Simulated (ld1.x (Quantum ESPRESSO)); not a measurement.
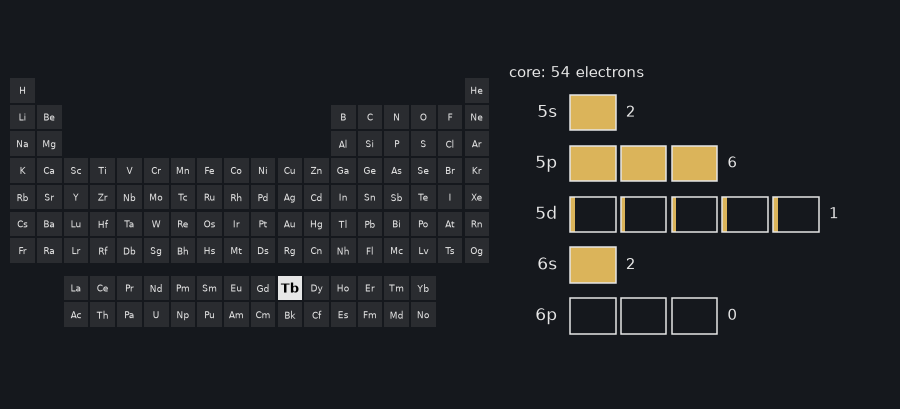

*Left, the place of terbium in the periodic table; right, the valence shells of the reference configuration: a box for each of the 2l + 1 orbitals, shaded by the share of the shell that is filled, with the electron count at the right.*

## Pseudopotential generation: Tb (part 1 of 2)

- system: terbium (Tb, Z = 65), core [Kr] 4d10 4f8, reference valence 5s2 5p6 5d1 6s2 6p0, valence charge 11.
- method: TM potential, PBEsol, scalar-relativistic, made with ld1.x (Quantum ESPRESSO) 7.5

Summary:

- outcome: generated; the pseudo-atom misses its reference levels by up to 0.34 eV (6s, which has no pseudo-wave of its own); ld1.x warns of wrong node counts
- reference test: the pseudo-atom misses its own reference levels by up to 0.34 eV
- cutoffs needed: 18 Ry and 35 Ry (the cutoffs, on a coarse ladder, from which the occupation-weighted sum of valence levels, in a spherical-Bessel basis at the reference potential, stays within 10 and 1 mRy of its value at 400 Ry); ghost states and empty shells don't enter this sum
- ghost test: no ghost state below the valence levels in the s, d, p, f channels (spherical-Bessel basis up to 400 Ry, 20 bohr box)
- configuration tests: 1 of 7 tests not solved
- largest excitation error among the tests solved: -2742 meV (all-electron minus pseudo) for 5s2 5p6 5d0 6s0 6p0
- range over which the phases arctan(r u′/u) at the test radius agree within 0.05 rad (a looser test near the poles than one of phase shifts): s: up to about -0.7 Ry; p: up to about -0.2 Ry; d: over the whole range computed
- hardware: 1 CPU thread, shared host
- wall time: 3.7 s

Notes:

An excitation error of 2742 meV in its own tests makes this a poorly transferable potential. ld1.x warns that it found 1 node in place of 0 for 5s. It picks states by counting nodes, so it can end on another state than the one meant. The reference test prints no difference at all for 5s, which can mean that ld1.x kept the all-electron value without solving for the state; the Bessel test puts 5s at −3.7704 Ry against −3.7704 Ry. The open f shell is frozen into the core, so the potential fits one valence alone and carries no f magnetism.

Input:
```
 &input
   title='Tb', zed=65., rel=1, dft='PBESOL', iswitch=3,
   config='[Xe] 4f8 5d1 6s2 6p0',
   nld=3, rlderiv=3.65, eminld=-6.0, emaxld=5.0, deld=0.02
 /
 &inputp
   pseudotype=2, tm=.true., lloc=1,
   nlcc=.true., new_core_ps=.true., rcore=1.40,
   file_pseudopw='Tb.UPF', file_wfcaegen='ae.wfc', file_wfcncgen='nc.wfc', file_beta='beta', file_chi='chi'
 /
3
5S  1  0   2.00   0.00  2.30  2.30  0.0
5D  3  2   1.00   0.00  3.35  3.35  0.0
5P  2  1   6.00   0.00  2.60  2.60  0.0
 &test
   configts(1)='5s2 5p6 5d1 6s2 6p0'
 /
```

Input of the test run:
```
 &input
   title='Tb', zed=65., rel=1, dft='PBESOL', iswitch=2,
   config='[Xe] 4f8 5d1 6s2 6p0'
 /
 &test
   file_pseudo='Tb.UPF', nconf=8,
   configts(1)='5s2 5p6 5d1 6s2 6p0',
   configts(2)='5s2 5p6 5d1 6s1 6p0',
   configts(3)='5s2 5p6 5d1 6s0 6p0',
   configts(4)='5s2 5p6 5d0 6s0 6p0',
   configts(5)='5s2 5p6 5d1 6s0 6p2',
   configts(6)='5s2 5p6 5d2 6s1 6p0',
   configts(7)='5s1 5p6 5d1 6s2 6p0',
   configts(8)='5s2 5p6 5d0 6s2 6p0'
 /
```

Command:
```bash
ld1.x < Tb.in > Tb.out
```

The program's output:
```
     Program LD1 v.7.5
     --------------------------- All-electron run ----------------------------

     Tb
     scalar relativistic calculation

     atomic number is 65.00
     dft =PBESOL   lsd =0 sic =0 latt =0  beta=0.20 tr2=1.0E-14
     Exchange-correlation= PBESOL
                           (   1   4  10   8   0   0   0)
     mesh =1263 r(mesh) =  99.54529 a.u. xmin = -7.00 dx = 0.01250
     1 Ry =  13.60569312 eV, c = 137.03599908

     n l     nl                  e(Ry)          e(Ha)          e(eV)
     1 0     1S 1( 2.00)     -3810.7064     -1905.3532    -51847.3021
     2 0     2S 1( 2.00)      -632.1449      -316.0725     -8600.7702
     2 1     2P 1( 6.00)      -561.8107      -280.9053     -7643.8234
     3 0     3S 1( 2.00)      -140.6434       -70.3217     -1913.5508
     3 1     3P 1( 6.00)      -118.9577       -59.4789     -1618.5021
     4 0     4S 1( 2.00)       -28.2628       -14.1314      -384.5357
     4 1     4P 1( 6.00)       -21.1129       -10.5564      -287.2554
     3 2     3D 1(10.00)       -90.6944       -45.3472     -1233.9603
     5 0     5S 1( 2.00)        -3.7705        -1.8852       -51.2996
     5 1     5P 1( 6.00)        -2.0507        -1.0254       -27.9012
     4 2     4D 1(10.00)       -11.3007        -5.6504      -153.7542
     4 3     4F 1( 8.00)        -0.6618        -0.3309        -9.0044
     5 2     5D 1( 1.00)        -0.1797        -0.0899        -2.4455
     6 0     6S 1( 2.00)        -0.3099        -0.1549        -4.2161
     6 1     6P 1( 0.00)        -0.0965        -0.0482        -1.3126

     final scf error:  8.0E-15 reached in  31 iterations

     Etot =  -23409.727137 Ry,  -11704.863568 Ha, -318505.563513 eV

     Ekin =   25196.544806 Ry,   12598.272403 Ha,  342816.456387 eV
     Encl =  -57191.309448 Ry,  -28595.654724 Ha, -778127.405647 eV
     Eh   =    9088.163451 Ry,    4544.081726 Ha,  123650.762967 eV
     Exc  =    -503.125946 Ry,    -251.562973 Ha,   -6845.377220 eV

     normalization and overlap integrals

     s(1S/1S) =  1.000000  <r> =   0.0215  <r2> =    0.0006  r(max) =   0.0136
     s(2S/2S) =  1.000000  <r> =   0.0915  <r2> =    0.0099  r(max) =   0.0772
     s(2P/2P) =  1.000000  <r> =   0.0809  <r2> =    0.0080  r(max) =   0.0632
     s(3S/3S) =  1.000000  <r> =   0.2395  <r2> =    0.0655  r(max) =   0.2205
     s(3P/3P) =  1.000000  <r> =   0.2382  <r2> =    0.0657  r(max) =   0.2150
     s(4S/4S) =  1.000000  <r> =   0.5410  <r2> =    0.3303  r(max) =   0.5031
     s(4P/4P) =  1.000000  <r> =   0.5728  <r2> =    0.3732  r(max) =   0.5289
     s(3D/3D) =  1.000000  <r> =   0.2166  <r2> =    0.0551  r(max) =   0.1761
     s(5S/5S) =  1.000000  <r> =   1.3064  <r2> =    1.9206  r(max) =   1.1772
     s(5P/5P) =  1.000000  <r> =   1.5342  <r2> =    2.6775  r(max) =   1.3339
     s(4D/4D) =  1.000000  <r> =   0.6216  <r2> =    0.4482  r(max) =   0.5491
     s(4F/4F) =  1.000000  <r> =   0.8408  <r2> =    0.9338  r(max) =   0.5491
     s(5D/5D) =  1.000000  <r> =   2.8381  <r2> =   10.0238  r(max) =   1.9408
     s(6S/6S) =  1.000000  <r> =   3.9196  <r2> =   17.4610  r(max) =   3.3222
     s(6P/6P) =  1.000000  <r> =   5.5371  <r2> =   35.4839  r(max) =   4.4844

     ------------------------ End of All-electron run ------------------------

     --------------------- Generating NC pseudopotential ---------------------

      Generating local pot.: lloc=1, matching radius rcloc =   2.6000

      Computing core charge for nlcc:

       r > 1.40 : true rho core
      Core charge pseudized with two Bessel functions
      Integrated core pseudo-charge :  10.95

      Wfc   5S  rcut= 2.283  Using Troullier-Martins method

      Wfc   5D  rcut= 3.322  Using Troullier-Martins method

     ------------------- End of pseudopotential generation -------------------

     --------------------------- All-electron run ----------------------------

     Tb
     scalar relativistic calculation

     atomic number is 65.00
     dft =PBESOL   lsd =0 sic =0 latt =0  beta=0.20 tr2=1.0E-14
     Exchange-correlation= PBESOL
                           (   1   4  10   8   0   0   0)
     mesh =1263 r(mesh) =  99.54529 a.u. xmin = -7.00 dx = 0.01250
     1 Ry =  13.60569312 eV, c = 137.03599908

     n l     nl                  e(Ry)          e(Ha)          e(eV)
     1 0     1S 1( 2.00)     -3810.7064     -1905.3532    -51847.3021
     2 0     2S 1( 2.00)      -632.1449      -316.0725     -8600.7702
     2 1     2P 1( 6.00)      -561.8107      -280.9053     -7643.8234
     3 0     3S 1( 2.00)      -140.6434       -70.3217     -1913.5508
     3 1     3P 1( 6.00)      -118.9577       -59.4789     -1618.5021
     4 0     4S 1( 2.00)       -28.2628       -14.1314      -384.5357
     4 1     4P 1( 6.00)       -21.1129       -10.5564      -287.2554
     3 2     3D 1(10.00)       -90.6944       -45.3472     -1233.9603
     5 0     5S 1( 2.00)        -3.7705        -1.8852       -51.2996
     5 1     5P 1( 6.00)        -2.0507        -1.0254       -27.9012
     4 2     4D 1(10.00)       -11.3007        -5.6504      -153.7542
     4 3     4F 1( 8.00)        -0.6618        -0.3309        -9.0044
     5 2     5D 1( 1.00)        -0.1797        -0.0899        -2.4455
     6 0     6S 1( 2.00)        -0.3099        -0.1549        -4.2161
     6 1     6P 1( 0.00)        -0.0965        -0.0482        -1.3126

     final scf error:  8.0E-15 reached in  31 iterations

     Etot =  -23409.727137 Ry,  -11704.863568 Ha, -318505.563513 eV

     Ekin =   25196.544806 Ry,   12598.272403 Ha,  342816.456387 eV
     Encl =  -57191.309448 Ry,  -28595.654724 Ha, -778127.405647 eV
     Eh   =    9088.163451 Ry,    4544.081726 Ha,  123650.762967 eV
     Exc  =    -503.125946 Ry,    -251.562973 Ha,   -6845.377220 eV

     normalization and overlap integrals

     s(1S/1S) =  1.000000  <r> =   0.0215  <r2> =    0.0006  r(max) =   0.0136
     s(2S/2S) =  1.000000  <r> =   0.0915  <r2> =    0.0099  r(max) =   0.0772
     s(2P/2P) =  1.000000  <r> =   0.0809  <r2> =    0.0080  r(max) =   0.0632
     s(3S/3S) =  1.000000  <r> =   0.2395  <r2> =    0.0655  r(max) =   0.2205
     s(3P/3P) =  1.000000  <r> =   0.2382  <r2> =    0.0657  r(max) =   0.2150
     s(4S/4S) =  1.000000  <r> =   0.5410  <r2> =    0.3303  r(max) =   0.5031
     s(4P/4P) =  1.000000  <r> =   0.5728  <r2> =    0.3732  r(max) =   0.5289
     s(3D/3D) =  1.000000  <r> =   0.2166  <r2> =    0.0551  r(max) =   0.1761
     s(5S/5S) =  1.000000  <r> =   1.3064  <r2> =    1.9206  r(max) =   1.1772
     s(5P/5P) =  1.000000  <r> =   1.5342  <r2> =    2.6775  r(max) =   1.3339
     s(4D/4D) =  1.000000  <r> =   0.6216  <r2> =    0.4482  r(max) =   0.5491
     s(4F/4F) =  1.000000  <r> =   0.8408  <r2> =    0.9338  r(max) =   0.5491
     s(5D/5D) =  1.000000  <r> =   2.8381  <r2> =   10.0238  r(max) =   1.9408
     s(6S/6S) =  1.000000  <r> =   3.9196  <r2> =   17.4610  r(max) =   3.3222
     s(6P/6P) =  1.000000  <r> =   5.5371  <r2> =   35.4839  r(max) =   4.4844

     ------------------------ End of All-electron run ------------------------

     Computing logarithmic derivative in   3.64874

       Warning: n=1, l=0 expected 0 nodes, found 1
       Setting wfc to zero for this iteration
       (This warning will only be printed once per wavefunction)

     Computing logarithmic derivative in   3.64874
     Computing the partial wave expansion
     R is outside the sphere for l=    0 j= 0.00
       no projector for channel:   1
     R is outside the sphere for l=    2 j= 0.00

     ---------------------- Testing the pseudopotential ----------------------

     Tb
     scalar relativistic calculation

     atomic number is 65.00   valence charge is 11.00
     dft =PBESOL   lsd =0 sic =0 latt =0  beta=0.20 tr2=1.0E-14
     mesh =1263 r(mesh) =  99.54529 xmin = -7.00 dx = 0.01250

     n l     nl             e AE (Ry)        e PS (Ry)    De AE-PS (Ry)
     1 0     5S   1( 2.00)       -3.77045       -3.77045       -0.00000
     2 1     5P   1( 6.00)       -2.05070       -2.05070       -0.00000
     3 2     5D   1( 1.00)       -0.17974       -0.17974        0.00000
     2 0     6S   1( 2.00)       -0.30987       -0.33472        0.02484  !
     3 1     6P   1( 0.00)       -0.09648       -0.10430        0.00783  !

     eps = 7.3E-15  iter = 21

     Etot =  -23409.727137 Ry,  -11704.863568 Ha, -318505.563513 eV
     Etotps =   -92.500076 Ry,     -46.250038 Ha,   -1258.527648 eV

     Ekin =      20.100176 Ry,      10.050088 Ha,     273.476823 eV
     Encl =    -143.373001 Ry,     -71.686500 Ha,   -1950.689051 eV
     Ehrt =      58.339352 Ry,      29.169676 Ha,     793.747315 eV
     Ecxc =     -28.423017 Ry,     -14.211509 Ha,    -386.714852 eV
     (Ecc =     -15.120718 Ry,      -7.560359 Ha,    -205.727849 eV)
     Epseu=       0.856415 Ry,       0.428207 Ha,      11.652118 eV

     ---------------------- End of pseudopotential test ----------------------
```

Output of the test run (extracts):
```
     ---------------------- Testing the pseudopotential ----------------------

     Tb
     scalar relativistic calculation

     atomic number is 65.00   valence charge is 11.00
     dft =PBESOL   lsd =0 sic =0 latt =0  beta=0.20 tr2=1.0E-14
     mesh =1263 r(mesh) =  99.54529 xmin = -7.00 dx = 0.01250

     n l     nl             e AE (Ry)        e PS (Ry)    De AE-PS (Ry)
     1 0     5S   1( 2.00)       -3.77045       -3.77045       -0.00000
     2 1     5P   1( 6.00)       -2.05070       -2.05070       -0.00000
     3 2     5D   1( 1.00)       -0.17974       -0.17974        0.00000
     2 0     6S   1( 2.00)       -0.30987       -0.33472        0.02484  !
     3 1     6P   1( 0.00)       -0.09648       -0.10430        0.00783  !

     eps = 1.9E-15  iter = 24

     Etot =  -23409.727137 Ry,  -11704.863568 Ha, -318505.563513 eV
     Etotps =   -92.500074 Ry,     -46.250037 Ha,   -1258.527623 eV

     Ekin =      20.100177 Ry,      10.050089 Ha,     273.476843 eV
     Encl =    -143.373000 Ry,     -71.686500 Ha,   -1950.689034 eV
     Ehrt =      58.339351 Ry,      29.169675 Ha,     793.747302 eV
     Ecxc =     -28.423017 Ry,     -14.211509 Ha,    -386.714850 eV
     (Ecc =     -15.120718 Ry,      -7.560359 Ha,    -205.727849 eV)
     Epseu=       0.856415 Ry,       0.428207 Ha,      11.652118 eV

     ---------------------- End of pseudopotential test ----------------------

     ---------------------- Testing the pseudopotential ----------------------

     Tb
     scalar relativistic calculation

     atomic number is 65.00   valence charge is 11.00
     dft =PBESOL   lsd =0 sic =0 latt =0  beta=0.20 tr2=1.0E-14
     mesh =1263 r(mesh) =  99.54529 xmin = -7.00 dx = 0.01250

     n l     nl             e AE (Ry)        e PS (Ry)    De AE-PS (Ry)
     1 0     5S   1( 2.00)       -4.24245       -4.27786        0.03541  !
     2 1     5P   1( 6.00)       -2.52210       -2.55314        0.03104  !
     3 2     5D   1( 1.00)       -0.61526       -0.64306        0.02780  !
     2 0     6S   1( 1.00)       -0.69272       -0.75699        0.06427  !
     3 1     6P   1( 0.00)       -0.42253       -0.15822       -0.26431  !

     eps = 7.1E-15  iter = 17

     Etot =  -23409.229536 Ry,  -11704.614768 Ha, -318498.793315 eV
     Etotps =   -91.959232 Ry,     -45.979616 Ha,   -1251.169087 eV
     dEtot_ae =       0.497600 Ry
     dEtot_ps =       0.540842 Ry,   Delta E=      -0.043242 Ry

     Ekin =      19.982037 Ry,       9.991019 Ha,     271.869470 eV
     Encl =    -137.884063 Ry,     -68.942032 Ha,   -1876.008253 eV
     Ehrt =      53.157119 Ry,      26.578559 Ha,     723.239448 eV
     Ecxc =     -28.001164 Ry,     -14.000582 Ha,    -380.975243 eV
     (Ecc =     -15.120718 Ry,      -7.560359 Ha,    -205.727849 eV)
     Epseu=       0.786839 Ry,       0.393420 Ha,      10.705492 eV

     ---------------------- End of pseudopotential test ----------------------

     ---------------------- Testing the pseudopotential ----------------------

     Tb
     scalar relativistic calculation

     atomic number is 65.00   valence charge is 11.00
     dft =PBESOL   lsd =0 sic =0 latt =0  beta=0.20 tr2=1.0E-14
     mesh =1263 r(mesh) =  99.54529 xmin = -7.00 dx = 0.01250

     n l     nl             e AE (Ry)        e PS (Ry)    De AE-PS (Ry)
     1 0     5S   1( 2.00)       -4.79397       -4.87077        0.07680  !
     2 1     5P   1( 6.00)       -3.07017       -3.13648        0.06631  !
     3 2     5D   1( 1.00)       -1.11283       -1.17468        0.06185  !
     2 0     6S   1( 0.00)       -1.10785       -1.22878        0.12092  !
     3 1     6P   1( 0.00)       -0.78194       -0.23458       -0.54736  !

     eps = 6.0E-15  iter = 13

     Etot =  -23408.332153 Ry,  -11704.166076 Ha, -318486.583791 eV
     Etotps =   -90.969684 Ry,     -45.484842 Ha,   -1237.705610 eV
     dEtot_ae =       1.394984 Ry
     dEtot_ps =       1.530390 Ry,   Delta E=      -0.135406 Ry

     Ekin =      19.683900 Ry,       9.841950 Ha,     267.813098 eV
     Encl =    -131.447969 Ry,     -65.723985 Ha,   -1788.440731 eV
     Ehrt =      47.648396 Ry,      23.824198 Ha,     648.289453 eV
     Ecxc =     -27.516596 Ry,     -13.758298 Ha,    -374.382366 eV
     (Ecc =     -15.120718 Ry,      -7.560359 Ha,    -205.727849 eV)
     Epseu=       0.662586 Ry,       0.331293 Ha,       9.014936 eV

     ---------------------- End of pseudopotential test ----------------------

     ---------------------- Testing the pseudopotential ----------------------

     Tb
     scalar relativistic calculation

     atomic number is 65.00   valence charge is 11.00
     dft =PBESOL   lsd =0 sic =0 latt =0  beta=0.20 tr2=1.0E-14
     mesh =1263 r(mesh) =  99.54529 xmin = -7.00 dx = 0.01250

     n l     nl             e AE (Ry)        e PS (Ry)    De AE-PS (Ry)
     1 0     5S   1( 2.00)       -5.62572       -5.70996        0.08425  !
     2 1     5P   1( 6.00)       -3.87932       -3.95475        0.07542  !
     3 2     5D   1( 0.00)       -1.81811       -1.88781        0.06970  !
     2 0     6S   1( 0.00)       -1.66302       -1.82099        0.15797  !
     3 1     6P   1( 0.00)       -1.25860       -0.74172       -0.51688  !

     eps = 5.8E-15  iter = 12

     Etot =  -23406.874176 Ry,  -11703.437088 Ha, -318466.747008 eV
     Etotps =   -89.445613 Ry,     -44.722806 Ha,   -1216.969556 eV
     dEtot_ae =       2.852960 Ry
     dEtot_ps =       3.054462 Ry,   Delta E=      -0.201501 Ry

     Ekin =      18.020807 Ry,       9.010403 Ha,     245.185568 eV
     Encl =    -121.818865 Ry,     -60.909433 Ha,   -1657.430094 eV
     Ehrt =      40.542035 Ry,      20.271018 Ha,     551.602491 eV
     Ecxc =     -26.777245 Ry,     -13.388623 Ha,    -364.322982 eV
     (Ecc =     -15.120718 Ry,      -7.560359 Ha,    -205.727849 eV)
     Epseu=       0.587656 Ry,       0.293828 Ha,       7.995462 eV

     ---------------------- End of pseudopotential test ----------------------

     ---------------------- Testing the pseudopotential ----------------------

     Tb
     scalar relativistic calculation

     atomic number is 65.00   valence charge is 11.00
     dft =PBESOL   lsd =0 sic =0 latt =0  beta=0.20 tr2=1.0E-14
     mesh =1263 r(mesh) =  99.54529 xmin = -7.00 dx = 0.01250

     n l     nl             e AE (Ry)        e PS (Ry)    De AE-PS (Ry)
     1 0     5S   1( 2.00)       -3.96095       -5.70996        1.74901  !
     2 1     5P   1( 6.00)       -2.23866       -3.95475        1.71608  !
     3 2     5D   1( 1.00)       -0.32446       -0.41414        0.08969  !
     2 0     6S   1( 0.00)       -0.41092       -0.52451        0.11359  !
     3 1     6P   1( 2.00)       -0.17788       -0.00000       -0.17788  !

     eps = 7.0E-15  iter = 35

     Etot =  -23409.280527 Ry,  -11704.640263 Ha, -318499.487078 eV
     Etotps =   -89.859758 Ry,     -44.929879 Ha,   -1222.604297 eV
     dEtot_ae =       0.446610 Ry
     dEtot_ps =       2.640316 Ry,   Delta E=      -2.193706 Ry

     Ekin =      17.606661 Ry,       8.803331 Ha,     239.550828 eV
     Encl =    -121.818865 Ry,     -60.909433 Ha,   -1657.430097 eV
     Ehrt =      40.542035 Ry,      20.271018 Ha,     551.602492 eV
     Ecxc =     -26.777245 Ry,     -13.388623 Ha,    -364.322982 eV
     (Ecc =     -15.120718 Ry,      -7.560359 Ha,    -205.727849 eV)
     Epseu=       0.587656 Ry,       0.293828 Ha,       7.995461 eV

     ---------------------- End of pseudopotential test ----------------------
```

(Continued in part 2.)
